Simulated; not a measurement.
# P on the Ni(111) surface

P atoms on one face of a Ni(111) slab of four planes, one for every nine atoms of the outermost plane. The atoms were relaxed with PBE. Deeper planes are drawn paler.

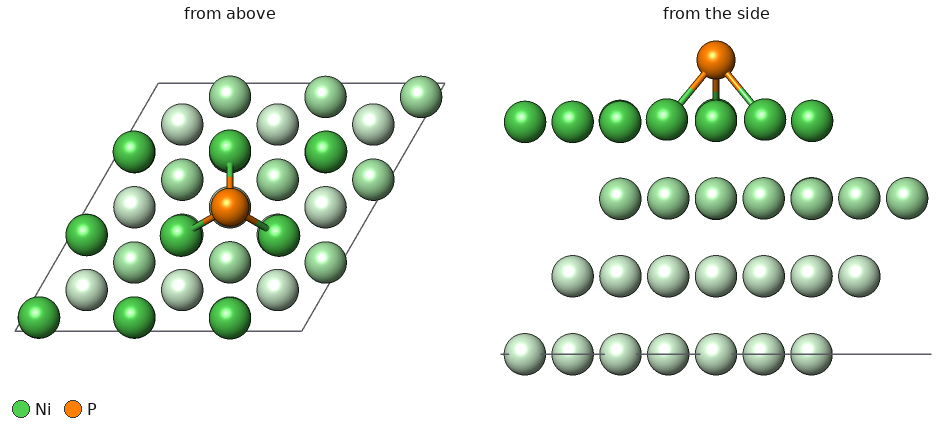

Each P sits in a hollow between three atoms, 1.58 Å above the outermost plane of Ni, with P–Ni distances of 2.14 Å. No atom of the second plane lies below it, which makes it the fcc hollow. Whether another site would be lower in energy isn't told by this run.

Run time: 21 min on 4 threads of Arm Neoverse V2, shared host (relaxation of atoms, PBE, spin-polarised, Ni36P, 37 atoms, k-mesh 4×4×1, cutoff 420 eV).
